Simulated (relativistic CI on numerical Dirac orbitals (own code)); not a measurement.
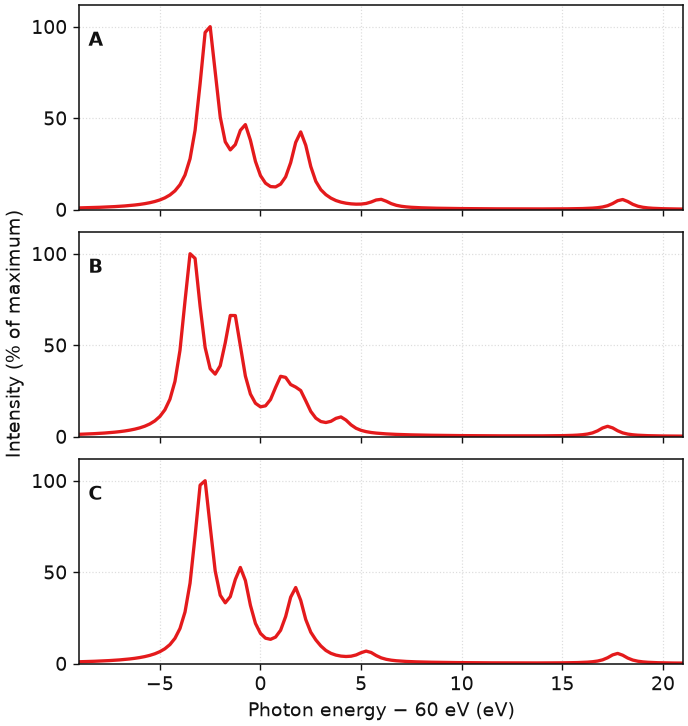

O₂,₃ X-ray absorption of Au³⁺, [Xe] 4f¹⁴ 5d⁸, in 3 environments. Multiplet model: relativistic Dirac–Coulomb–Breit theory, one configuration a step, Slater integrals scaled by 0.8, 300 K, Voigt broadening (Lorentzian 1 eV, Gaussian 0.3 eV full widths), computed with a radial Dirac CI code.

(1) a field of Td symmetry with 10Dq = −18,800 cm⁻¹
(2) a field of Td symmetry with 10Dq = −26,600 cm⁻¹
(3) a field of Td symmetry with 10Dq = −30,550 cm⁻¹

**Which panel belongs to which field?**

A is (3), maxima at 57.4 eV (100), 59.2 eV (46) and 62.0 eV (42); B is (1), maxima at 56.6 eV (100), 58.6 eV (66), 61.1 eV (33) and 64.0 eV (11); C is (2), maxima at 57.1 eV (100), 59.0 eV (53) and 61.7 eV (42) (heights in % of each maximum). The ground-state spin is S = 0.98 in all.

Note: free-ion energies, so absolute edge positions are off by a few eV from solids; core and valence shell share one n, so the strongest features autoionise and are far broader and can lie several eV off in experiment.
